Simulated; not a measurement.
# What other settings do to the phonons of TiO2 monolayer (1T)

Wanted: the effect of changed and faulty phonon settings on TiO2 monolayer (1T).

Calculated with an electronic-structure code; DFT PBE, scalar-relativistic, plane waves, PAW.

## (1) The structure

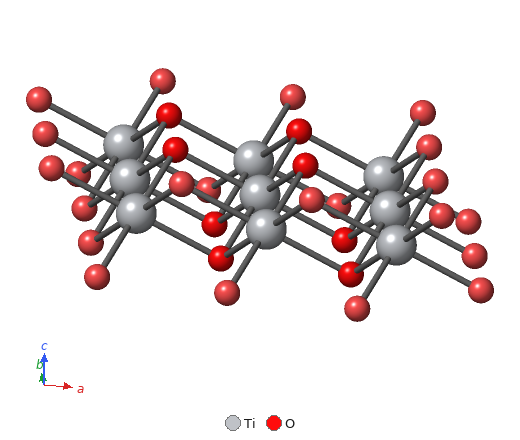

The starting structure, seen from a free direction (titanium light grey, oxygen red). 2×2×1 cells are drawn. Some periodic images of atoms are drawn too.

The cell holds 3 atoms: 1 Ti and 2 O. Cell: a = 2.989 Å, b = 2.989 Å, c = 28.308 Å, α = 90.0°, β = 90.0°, γ = 120.0°. Vacuum lies along c.

## (2) Modes at Γ

The cell comes from relaxations at this level that are not shown. The zone centre comes first: it holds the modes that light can see, as far as symmetry allows. The response to a homogeneous field gives the Born charges and the dielectric tensor, and its change with displacement the Raman tensors.

input.yaml reads:

```yaml
crystal:
  lattice:
    - [2.9894192626, 0.0, 0.0]
    - [-1.4947096313, 2.588913024, 0.0]
    - [0.0, 0.0, 28.308]
  atoms:
    - { symbol: Ti, position: [0.0, 0.0, 0.3532570298] }
    - { symbol: O, position: [0.3333333333, 0.6666666667, 0.3873407215] }
    - { symbol: O, position: [0.6666666667, 0.3333333333, 0.3191733381] }
  periodic: [true, true, false]
kpoints:
  mp_grid: { grid: [12, 12, 1] }
hamiltonian:
  xc: pbe
scf:
  occupations: { method: fixed }
output:
  eigenvalues: true
phonons:
  method: dfpt
  dielectric: true
  raman: true
```

The run is started by

```
$ dft run input.yaml --threads 8 --pin off --max-ram 14336MiB --backend cpu --events-out ev --progress --plain --runs-dir out
```

Numbers of over 12 decimals in the logs are rounded to 6 here.

The program printed:

```text
Warning: phonons.dielectric: true without phonons.rigid_motions: the static dielectric tensor ε⁰ will be withheld (ε∞, Z* and the rows of modes are given); for a crystal or a slab, whose only rigid motions are the translations, set phonons.rigid_motions: translations
Warning: crystal.symmetry: narrowed to the stabiliser of the run's FFT grids — unitary ops 12 → 6. A phonons.method: dfpt run fills in the rows of the dynamical matrix that it does not solve by its symmetry operations, which is exact only for operations that map its FFT grids onto themselves: filled in by any other, the frequencies could depend on the order in which like atoms are typed, or, by more than the grids' own error, on where the crystal sits among the grids' points. Excluded: 6 operations. The run can therefore solve more perturbations, solve them on more k-points, or both, and cost more. [rest of the remark cut]
Engine: dft, aarch64-unknown-linux-gnu
Pseudopotentials: kind: paw
Pseudopotential: Ti, paw, valence charge 12, recommended cutoff 420 eV (normal), Ti.paw
Pseudopotential: O, paw, valence charge 6, recommended cutoff 420 eV (normal), O.paw
Functional definition: PBE
  parameter kappa = 0.804
  parameter beta = 0.066725
  exchange = pbe_x(kappa = kappa, mu = beta*pi^2/3)
  correlation = pbe_c(beta = beta)
Crystal: 3 atoms, lattice volume = 219.085 Å³
Basis set: ecut = 420 eV, 4187 PW (Γ), exchange–correlation on 40×40×384 points (8 copies of the dense FFT grid, shifted against one another)
Bands: 16, of which v1, the nominal top of the filled ones, is band 12 counted from 1 (11 counted from 0)
Symmetry: 12 space group operations
k-points: 43 of 144 (irreducible under 2 space group operations, time reversal used)
Non-local potential: Ti, projectors of the file, l = 0: 3, l = 1: 2, l = 2: 3, l = 3: 1
Non-local potential: O, projectors of the file, l = 0: 2, l = 1: 2, l = 2: 1
PAW form: soft (Blöchl's): semilocal exchange-correlation on the pseudo side does not see the compensation charge
PAW one-centre angular grid: Ti, 590 points (default); XC on 64 Gauss nodes
PAW one-centre angular grid: O, 110 points (default); XC on 64 Gauss nodes
Initial density: superposition of atomic densities (neutral atoms: chi_scale 0, normalization atom), corrected by the library's trained network
Initial wavefunctions: pseudopotential atomic-orbital guess
Functional: x = pbe(κ = 0.804, μ = 0.219515), c = pbe(β = 0.066725)
SCF iter   1: F=—  HF=-3638.318531 eV  |F-HF|=—  |Δ(HF+E_count)|=         —  Δρ=2.17e-3  dr2=3.85e-3  ethr=1.77e-3  ⟨swp⟩=6.3  Hψ=4175  notcnv=0  defer=64
preconditioner: auto → none  [insulator: Δε(μ)=2.711 eV  Ē_g=9.918 eV  n_scr=16 (ndim 8)  ℏωp=10.0 eV  f_vac=0.824  ε∞_Penn≈2.0]
SCF iter   2: F=—  HF=-3638.318627 eV  |F-HF|=—  |Δ(HF+E_count)|=   9.66e-5  Δρ=1.55e-3  dr2=4.26e-3  ethr=1.61e-5  ⟨swp⟩=4.5  Hψ=2148  notcnv=0  defer=86
SCF iter   3: F=—  HF=-3638.318525 eV  |F-HF|=—  |Δ(HF+E_count)|=   1.03e-4  Δρ=1.18e-3  dr2=2.83e-3  ethr=1.61e-5  ⟨swp⟩=3.5  Hψ=1412  notcnv=0  defer=85
SCF iter   4: F=—  HF=-3638.318251 eV  |F-HF|=—  |Δ(HF+E_count)|=   2.74e-4  Δρ=2.94e-4  dr2=1.47e-4  ethr=1.18e-5  ⟨swp⟩=2.5  Hψ=1056  notcnv=0  defer=85
SCF iter   5: F=—  HF=-3638.318315 eV  |F-HF|=—  |Δ(HF+E_count)|=   6.36e-5  Δρ=5.90e-5  dr2=4.56e-6  ethr=6.13e-7  ⟨swp⟩=3.2  Hψ=1428  notcnv=0  defer=85
SCF iter   6: F=—  HF=-3638.318317 eV  |F-HF|=—  |Δ(HF+E_count)|=   2.85e-6  Δρ=2.81e-5  dr2=1.09e-6  ethr=1.90e-8  ⟨swp⟩=3.2  Hψ=1266  notcnv=0  defer=85
SCF iter   7: F=—  HF=-3638.318387 eV  |F-HF|=—  |Δ(HF+E_count)|=   7.00e-5  Δρ=3.97e-6  dr2=2.29e-8  ethr=4.53e-9  ⟨swp⟩=3.2  Hψ=1394  notcnv=0  defer=85
SCF iter   8: F=—  HF=-3638.318387 eV  |F-HF|=—  |Δ(HF+E_count)|=   1.69e-9  Δρ=1.73e-6  dr2=4.71e-9  ethr=9.54e-11  ⟨swp⟩=3.3  Hψ=1404  notcnv=0  defer=84
SCF iter   9: F=-3638.318387 eV  HF=-3638.318387 eV  |F-HF|=5.55e-11  |Δ(HF+E_count)|=  1.98e-10  Δρ=1.84e-7  dr2=3.42e-11  ethr=1.00e-12  ⟨swp⟩=17.1  Hψ=7107  notcnv=0
SCF 1 converged in 9 iterations: F = -3638.318387 eV  dr2 = 3.42e-11
  greatest PAW one-centre occupation: 0.999 electrons in one spin orbital (limit 2), on the Ti atom at site 0 (counted from 0), in its partial waves of l = 0
DFPT response loops at Γ: preconditioner auto → none (the input reference at scf.mixing.eps_inf says where Resta's filter doesn't serve); β = 0.50; Broyden in place of MSR1
── the response to a field inside a basis, on 18×18×2 k-points: an SCF that follows is theirs, and a resumed run solves both again ──
Bands: 13, of which v1, the nominal top of the filled ones, is band 12 counted from 1 (11 counted from 0)
k-points: 171 of 648 (irreducible under 2 space group operations, time reversal used)
Initial density: handed on by an earlier stage of this run
Initial wavefunctions: pseudopotential atomic-orbital guess (no wavefunctions were taken with the density)
Eigensolver: Dense (171 Hₖ)
SCF iter   1: F=—  HF=-3638.319089 eV  |F-HF|=—  |Δ(HF+E_count)|=         —  Δρ=1.78e-4  dr2=1.38e-5  ethr=1.00e-1
preconditioner: auto → none  [insulator: Δε(μ)=2.721 eV  Ē_g=8.822 eV  n_scr=16 (ndim 8)  ℏωp=10.0 eV  f_vac=0.822  ε∞_Penn≈2.3]
SCF iter   2: F=—  HF=-3638.319092 eV  |F-HF|=—  |Δ(HF+E_count)|=   3.12e-6  Δρ=9.69e-5  dr2=1.50e-5  ethr=5.76e-8
SCF iter   3: F=—  HF=-3638.319094 eV  |F-HF|=—  |Δ(HF+E_count)|=   2.36e-6  Δρ=9.85e-5  dr2=1.82e-5  ethr=5.76e-8
SCF iter   4: F=—  HF=-3638.319091 eV  |F-HF|=—  |Δ(HF+E_count)|=   2.73e-6  Δρ=1.24e-5  dr2=1.13e-7  ethr=5.76e-8
SCF iter   5: F=—  HF=-3638.319092 eV  |F-HF|=—  |Δ(HF+E_count)|=   6.37e-8  Δρ=2.65e-6  dr2=3.77e-9  ethr=4.72e-10
SCF iter   6: F=-3638.319092 eV  HF=-3638.319092 eV  |F-HF|=1.09e-11  |Δ(HF+E_count)|=   4.07e-9  Δρ=1.37e-7  dr2=2.15e-11  ethr=1.57e-11
SCF 1 converged in 6 iterations: F = -3638.319092 eV  dr2 = 2.15e-11
DFPT response loops at Γ: mixed as the last ones told, above
DFPT response loops at Γ: mixed as the last ones told, above
SCF converged after 9 iterations
Free energy (F): -3638.318387 eV
Harris-Foulkes:  -3638.318387 eV  (|F-HF|=5.55e-11)
Internal energy: -3638.318387 eV  (E = F + TS)
E sigma→0 (E₀):  -3638.318387 eV
Fermi energy:    -8.307687 eV
--- Per-component energies (eV) ---
  E_band       = -597.985496
  E_kinetic    = 622.114229
  E_local      = -42782.825972  (includes V_loc(G=0)·N_el)
  E_nonlocal   = 98.328442
  E_hartree    = 21006.796737
  E_xc         = -246.083097
  E_vxc        = -311.591898  (∫ρ·V_xc dr)
  E_paw        = -1360.703543  (= ΣΔE_a)
  E_vpaw       = -237.608649  (= ΣTr[D̂ρ^β])
  E_aug_tail   = 0.005130  (compensation charges beyond the density's cutoff)
  E_ewald      = 19024.049687
  E_smearing   = -0.000000  (= −TS)
  E_closure    = -0.000000  (closes the sum)
  Σ components = -3638.318387   (vs F -3638.318387, Δ=0.00e0)
--- Band table (eV; the first three rows and the last of 43) ---
  k-point 0: bands = [... 8 lower, -11.9082, -8.9351, -8.4712, -8.4712, -5.5804, -5.5804, -3.8743, -1.3977]
  k-point 1: bands = [... 8 lower, -11.8277, -8.8789, -8.7338, -8.6256, -5.4807, -5.4140, -3.9013, -1.6472]
  k-point 2: bands = [... 8 lower, -11.5624, -9.6225, -8.9632, -8.4798, -5.3112, -5.0555, -3.9935, -2.0954]
  k-point 42: bands = [... 8 lower, -10.7830, -10.0706, -9.9237, -8.8174, -5.0955, -4.4874, -4.3766, -2.0475]
--- Phonons (Γ-DFPT): 6 representative perturbations + reference, on 43 of 144 k-points (Σ response iterations 29) ---
  ASR residual: 2.272e-4 → 0.000e0 eV/Å²; symmetrization residual: 1.473e-5 eV/Å²
  The last average, over the group as it would stand without the narrowing to the FFT grids, took up to 3.588e-6 eV/Å² of the zone centre's force constants
  ASR residual per site (eV/Å²): 6.95e-5 2.23e-4 2.27e-4
  Γ frequencies (cm⁻¹): 0.00 0.00 0.00 113.24 113.24 480.22 480.22 576.97 617.41
  ε∞ (high-frequency dielectric tensor):
        2.005440     0.000000     0.000000
        0.000000     2.005440     0.000000
        0.000000     0.000000     1.106299
  α∞ (the layer's polarisability for a field applied outside it; Å, Gaussian; ε∞ is over the cell's 28.308 Å):
        2.264934     0.000000     0.000000
        0.000000     2.264934     0.000000
        0.000000     0.000000     0.239457
  ε⁰ (static dielectric tensor): not given — the deck does not say what the cell's rigid motions are, and on a molecule in a box or a wire the rigid rotations would enter the sum over the modes at Γ. For a crystal or a slab, whose only rigid motions are the translations, set phonons.rigid_motions: translations.
  Born effective charges Z* (e; rows j = field, columns β = displacement):
    site 0:
         7.03189    0.00000   -0.00000
        -0.00000    7.03189    0.00000
         0.00000    0.00000    0.69794
    site 1:
        -3.51594    0.00000    0.00000
         0.00000   -3.51594   -0.00000
        -0.00000   -0.00000   -0.34897
    site 2:
        -3.51594   -0.00000    0.00000
         0.00000   -3.51594   -0.00000
         0.00000   -0.00000   -0.34897
  Z* charge neutrality: 1.768e-3 e pre-enforcement
  solved inside a basis spanned on kpoints, on 18×18×2 k-points: ε∞ is read to err by 4.7e-3, Z* by 2.5e-2 e (field_mesh: kpoints solves on kpoints); Z* is corrected for what the basis lacks
  Raman tensors (in the event stream and the table raman_tensors.tsv): an entry may err by 1.0e-1 Å², one of the second-order susceptibility by 3.3e-21 pm/V (basis, points and sum rule); their sum over the sites missed zero by 1.776e-15 Å² ahead of its enforcement
  optical modes at Γ without the LO–TO term, one row a degenerate level:
      ω (cm⁻¹)  modes    IR ((D/Å)²/amu)  static Raman (Å⁴/amu)  depolarisation
        113.24      2           118.9689                 0.0000               —
        480.22      2             0.0000               205.2209           0.750
        576.97      1             0.0000                85.6685           0.098
        617.41      1             0.5860                 0.0000               —
```

Wall time 2.2 min (8 threads of Arm Neoverse V2, shared host); peak memory 2.8 GiB.

Reading the cycles: dr2 is the Hartree energy of the density residual (eV), the measure of convergence; HF is the Harris–Foulkes estimate of the energy, which meets the free energy F at convergence.

This step gave:

| Property | Result |
| --- | --- |
| gap on the k-mesh | 2.727 eV |
| sum-rule residual before enforcement | 2.27e-4 eV/Å² |
| miss of the charge sum rule | 0.001768 e |
| estimated error of the dielectric tensor | 0.004736 |
| estimated error of the Born charges | 0.02503 e |
| point group | -3m |
| area per atom | 2.58 Å² |
| highest optical mode at the zone centre (no LO-TO term) | 617.4 cm⁻¹ |
| lowest optical zone-centre mode | 113.2 cm⁻¹ |
| largest Born charge (third of the trace) | 4.921 e |

Without the LO-TO term. Patterns of degenerate modes are one choice out of their space. The modes at Γ (shares of kinetic energy by element, %):

| mode | frequency (cm⁻¹) | symmetry | Ti % | O % |
| --- | --- | --- | --- | --- |
| 1 | 0.0 | acoustic | 60 | 40 |
| 2 | 0.0 | acoustic | 60 | 40 |
| 3 | 0.0 | acoustic | 60 | 40 |
| 4 | 113.2 | Eu | 40 | 60 |
| 5 | 113.2 | Eu | 40 | 60 |
| 6 | 480.2 | Eg | 0 | 100 |
| 7 | 480.2 | Eg | 0 | 100 |
| 8 | 577.0 | A1g | 0 | 100 |
| 9 | 617.4 | A2u | 40 | 60 |

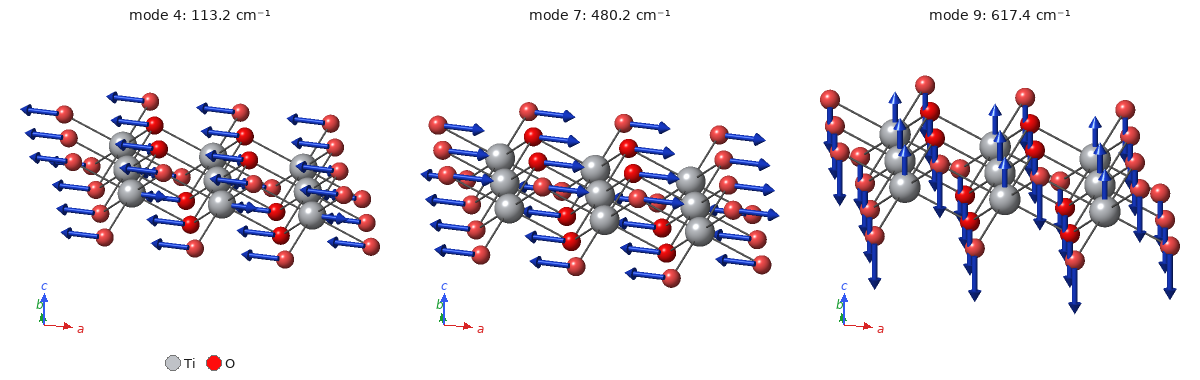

Displacement patterns of modes 4, 7 and 9 at Γ; arrows are exaggerated. 2×2×1 cells are drawn. Some periodic images of atoms are drawn too.

Before it was imposed, the acoustic sum rule was missed by 2.3e-4 eV/Å² and the charge sum rule by 0.0018 e. Small misses are needed for a sound result but don't prove that mesh and cutoff are converged. The lowest optical mode is real, 113 cm⁻¹.

## (3) Phonons on a q mesh

Stability and thermal properties need the whole zone. Linear response on a 6×6×1 q mesh gives force constants as far as a supercell of that size would, and the tensors from the zone-centre run are typed in so that the long-range dipole term is interpolated apart.

input.yaml, the sections that differ from step 2:

```yaml
phonons:
  method: dfpt
  qmesh: [6, 6, 1]
  temperatures: { t_max: 1000, t_step: 50 }
  qpath:
    path:
      - [0.0, 0.0, 0.0]
      - [0.5, 0.0, 0.0]
      - [0.33333333, 0.33333333, 0.0]
      - [0.0, 0.0, 0.0]
    npoints: 10
  isolated: true
  non_analytic_term:
    high_frequency_dielectric_tensor: [[2.0054, 0.0, 0.0], [0.0, 2.0054, 0.0], [0.0, 0.0, 1.1063]]
    born_effective_charges:
      - { species: Ti, tensor: [[7.0319, 0.0, 0.0], [0.0, 7.0319, 0.0], [0.0, 0.0, 0.6979]] }
      - { species: O, tensor: [[-3.5159, 0.0, 0.0], [0.0, -3.5159, 0.0], [0.0, 0.0, -0.349]] }
      - { species: O, tensor: [[-3.5159, 0.0, 0.0], [0.0, -3.5159, 0.0], [0.0, 0.0, -0.349]] }
    source: "zone-centre run at this cell"
# crystal, kpoints, hamiltonian, scf, output: as in step 2
```

The program printed:

```text
Warning: phonons: the dynamical matrix that this run interpolates holds no multipole term above the dipole-dipole one, and a site of this crystal is no centre of inversion, so its interpolated transverse optical and acoustic branches and sound speeds can stay off near Gamma, and the density of states and the thermodynamics with them. What a run solves at a wave vector of phonons.qpoints, Gamma apart, where the deck admits one, is free of this, and under fd what a larger phonons.supercell samples
[...]
Crystal: 3 atoms, lattice volume = 219.085 Å³
Basis set: ecut = 420 eV, 4187 PW (Γ), exchange–correlation on 40×40×384 points (8 copies of the dense FFT grid, shifted against one another)
Bands: 16, of which v1, the nominal top of the filled ones, is band 12 counted from 1 (11 counted from 0)
Symmetry: 12 space group operations
k-points: 19 of 144 (irreducible under 6 space group operations, time reversal used)
[...]
SCF iter   1: F=—  HF=-3638.318509 eV  |F-HF|=—  |Δ(HF+E_count)|=         —  Δρ=2.18e-3  dr2=4.00e-3  ethr=1.77e-3  ⟨swp⟩=6.1  Hψ=1809  notcnv=0  defer=31
[...]
SCF iter  10: F=-3638.318387 eV  HF=-3638.318387 eV  |F-HF|=3.64e-11  |Δ(HF+E_count)|=  5.46e-11  Δρ=2.49e-8  dr2=1.07e-12  ethr=1.00e-12  ⟨swp⟩=16.5  Hψ=2559  notcnv=0
SCF 1 converged in 10 iterations: F = -3638.318387 eV  dr2 = 1.07e-12
[...]
NSCF: frozen V_eff on 19 k-points
[...]
DFPT response loops at q = (0, 0, 0) (fractional): preconditioner auto → none (the input reference at scf.mixing.eps_inf says where Resta's filter doesn't serve); β = 0.50; Broyden in place of MSR1
[...]
SCF converged after 10 iterations
Free energy (F): -3638.318387 eV
[...]
Internal energy: -3638.318387 eV  (E = F + TS)
E sigma→0 (E₀):  -3638.318387 eV
Fermi energy:    -8.307678 eV
[...]
--- Band table (eV; the first three rows and the last of 19) ---
  k-point 0: bands = [... 8 lower, -11.9082, -8.9351, -8.4712, -8.4712, -5.5804, -5.5804, -3.8743, -1.3977]
  k-point 1: bands = [... 8 lower, -11.8277, -8.8789, -8.7338, -8.6256, -5.4807, -5.4140, -3.9013, -1.6472]
  k-point 2: bands = [... 8 lower, -11.5624, -9.6225, -8.9632, -8.4798, -5.3112, -5.0555, -3.9935, -2.0954]
  k-point 18: bands = [... 8 lower, -11.0600, -9.7211, -9.7211, -9.3598, -5.3714, -4.3059, -4.3059, -2.0043]
--- Phonons (Γ-DFPT): 6 representative perturbations + reference (Σ response iterations 32) ---
  ASR residual: 2.921e-5 → 0.000e0 eV/Å²; symmetrization residual: 6.528e-6 eV/Å²
[...]
ASR residual per site (eV/Å²): 2.14e-5 2.88e-5 2.92e-5
  Γ frequencies (cm⁻¹): 0.00 0.00 0.00 113.24 113.24 480.22 480.22 576.97 617.41
--- Phonons (arbitrary-q DFPT): 7 irreducible q on the 6×6×1 mesh ---
  q = [0.0000, 0.0000, 0.0000] (star 1, of the zone-centre solve; hermiticity 4.86e-7, symmetrization 4.13e-13, taken by the last average 1.22e-8): -0.00 -0.00 -0.00 113.24 113.24 480.22 480.22 576.97 617.41
  q = [0.0000, 0.1667, 0.0000] (star 6, 9 solved perturbations on 78 of 144 k-point pairs; hermiticity 4.44e-7, symmetrization 1.99e-9, taken by the last average 1.05e-7): 33.82 68.32 188.96 196.35 448.87 465.42 560.00 568.09 672.39
[...]
q = [0.1667, 0.1667, 0.0000] (star 6, 6 solved perturbations in 666 linear systems a pass and spin channel, the states on 144 of 144 k-point pairs; hermiticity 2.26e-7, symmetrization 7.01e-11, taken by the last average 4.18e-8): 37.55 103.79 280.18 297.48 383.26 452.36 538.71 551.71 665.74
[...]
sum rule: each row above includes the acoustic sum rule's correction from the zone centre's row sums; it moved no ω² by more than (0.70 cm⁻¹)²
  mesh force constants: q→R imaginary residual 1.54e-18; ASR residual 2.921e-5 → 0.000e0 eV/Å²; symmetrization residual 7.303e-15 eV/Å²
  interpolated dispersion: 31 rows × 9 modes
  density of states and harmonic sums: on the 24×24×1 q-mesh, interpolated from the force constants of a 6×6×1 supercell (with the dipole–dipole term of supplied tensors)
  largest difference from the sums on the solved wave vectors: F 7.56e-4 eV, S 1.79e-6 and C_V 1.26e-6 eV/K
  zero-point energy: 0.203421 eV/cell   skipped modes (ω ≤ 0): 40, of them read as no rigid motion or as one in doubt: 37 (6.285e-1 modes/cell left out, lowest -131.08 cm⁻¹)   left out of the sums: 7.04e-2 of the cell's modes: C_V's classical limit lies that fraction below 3 k_B per atom; for a crystal, a wire or a layer, F and S can be off by more, and a phonons.interpolated_qmesh denser along its periods is the remedy for the sampling
```

The job ended after 2.6 min (8 threads; peak memory 1.5 GiB; 20 min of CPU time).

This step gave:

```yaml
sum_rule_residual_before_enforcement: 2.92e-5 eV/Å²
lowest_frequency_on_the_path: -131.1 cm⁻¹
highest_frequency_on_the_path_or_at_a_solved_wavevector: 683.7 cm⁻¹
lowest_mode_on_the_q_mesh_acoustic_modes_at_gamma_apart: -131.1 cm⁻¹
```

Frequencies (cm⁻¹) solved at each irreducible wavevector; negative means imaginary. Frequencies by wavevector, by row:

```csv
q in reciprocal lattice units,star,mode 1,mode 2,mode 3,mode 4,mode 5,mode 6,mode 7,mode 8,mode 9
0 0 0,1,0,0,0,113.2,113.2,480.2,480.2,577,617.4
0 0.1667 0,6,33.8,68.3,189,196.3,448.9,465.4,560,568.1,672.4
0 0.3333 0,6,45.5,70.3,255.8,306.4,421.3,432.1,515.9,556.6,665.9
0 -0.5 0,3,-115,-19.9,245.2,380,389.2,451.8,501.3,577.1,635.5
0.1667 0.1667 0,6,37.5,103.8,280.2,297.5,383.3,452.4,538.7,551.7,665.7
0.1667 0.3333 0,12,-106.4,172.8,276.8,353.4,384.9,470.6,508.3,549.3,634.7
0.3333 0.3333 0,2,-131.1,286.5,286.5,318.6,438.7,438.7,522.2,522.2,618.2
```

Symmetry leaves 7 wavevectors to solve. The lowest mode among them, the acoustic zeros apart, lies at q = (0.333, 0.333, 0) and is imaginary, 131.1i cm⁻¹, so the energy falls along it.

## (4) Test: a path without a q mesh

The change under test: a path without a q mesh. Against the base run the input also has no typed dielectric and Born tensors and a cap on SCF iterations.

input.yaml, the sections that differ from step 3:

```yaml
scf:
  occupations: { method: fixed }
  max_iter: 80
phonons:
  method: dfpt
  qpath: { path: [[0, 0, 0], [0.5, 0, 0]], npoints: 10 }
# crystal, kpoints, hamiltonian, output: as in step 3
```

The program printed:

```text
Error: invalid value for `phonons.qpath`: set with method: dfpt but no qmesh — the dispersion is interpolated from the force constants that qmesh's solves give; without qmesh the run has at most the zone centre's force constants, and it interpolates nothing from them; set qmesh ([4, 4, 4], say), the mesh of wave vectors that is solved, alongside qpath
```

The job ended after 0.02 s (8 threads; peak memory 0.032 GiB).

The input was rejected at the start.

The program's message: “Error: invalid value for `phonons.qpath`: set with method: dfpt but no qmesh — the dispersion is interpolated from the force constants that qmesh's solves give; without qmesh the run has at most the z …”

The fault put into the input: a path without a q mesh.

[end of part 1 of 2]

[Logs are printed without paths, hosts, clocks, repeated set-up lines and the standing remarks that a program may print on its own settings, such as how far it seeks lower states.]

[Hosts, paths, dates, database ids (printed as entryN), source tags and the programs' standing remarks are cut or masked in the printed files.]
